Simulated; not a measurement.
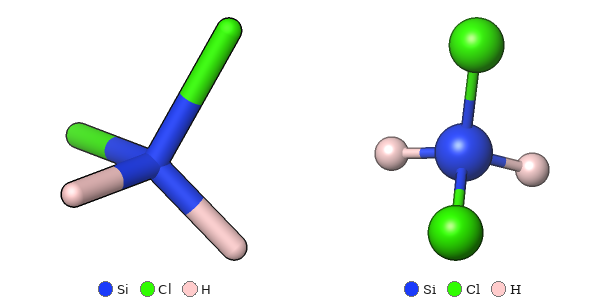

The same structure drawn twice, from different directions.

Question: What is the molecular formula?

Answer: Cl2H2Si, 5 atoms: 2 chlorine, 2 hydrogen and 1 silicon.

Question: How many atoms are distinct by symmetry?

Answer: 3: 1 Si, 2 Cl, 2 H.

More results for the same structure follow; atom numbers are the same in all pictures, views and colours differ. Computed geometry: PBE0-D4/def2-TZVP optimisation.

Electronic properties

Method: RKS PBE0-D4/def2-TZVP.

Computed properties:

- dipole moment: 1.15 D
- harmonic zero-point energy: 53.7 kJ/mol

Charges

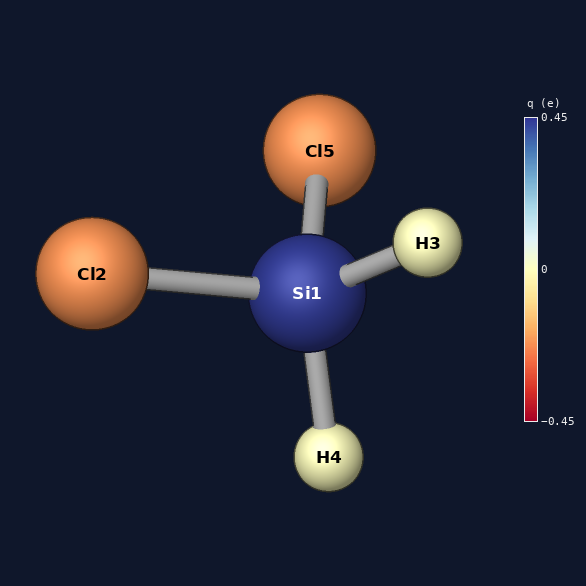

Atoms are coloured by their Mulliken charges. Level of theory: RKS PBE0-D4/def2-TZVP.

Give the Mulliken charges atom by atom.

| atom | value (e) |
| --- | --- |
| Si1 | 0.44 |
| Cl2 | −0.22 |
| H3 | 0.00 |
| H4 | 0.00 |
| Cl5 | −0.22 |

Vibrations

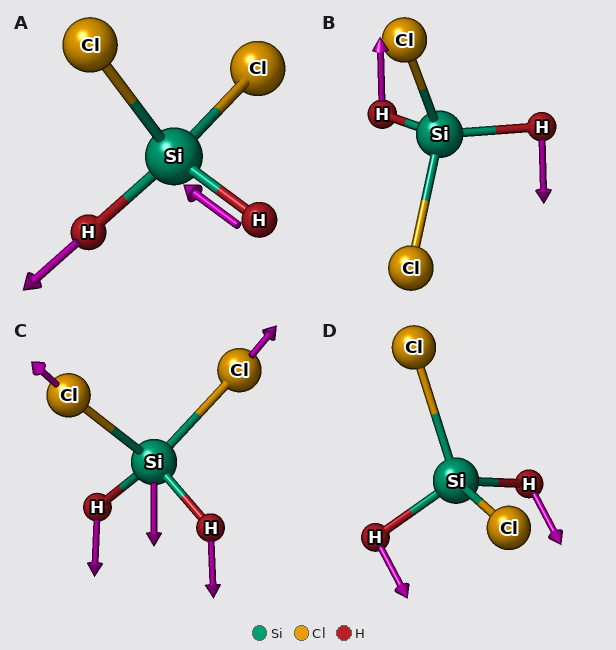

4 normal modes of one molecule or complex, as arrows. Harmonic vibrations computed with RKS PBE0-D4/def2-TZVP at a stationary point of the same level.

Question: Match the panels to the wavenumbers 529 cm⁻¹, 706 cm⁻¹, 870 cm⁻¹, 2283 cm⁻¹.

Answer: A: 2283 cm⁻¹, out-of-phase stretching of 2 Si–H bonds
B: 706 cm⁻¹, Cl–Si–H bending
C: 529 cm⁻¹, in-phase stretching of 2 Cl–Si bonds
D: 870 cm⁻¹, Cl–Si–H bending

Mulliken values depend strongly on the basis set and can even reverse the polarity of a bond.

Wall-clock times with 5 atoms in the input: PBE0-D4/def2-TZVP relaxation, 14 s; PBE0-D4/def2-TZVP vibrational analysis, 17 s. They ran on 8 threads of Intel Xeon at 2.5 GHz. Launch command: `dft run in.yaml --threads 8 --pin off --events-out ev --progress --plain --max-ram 19148MiB`. Each time covers all that its run computed. The hosts were shared, and the program was a development build.
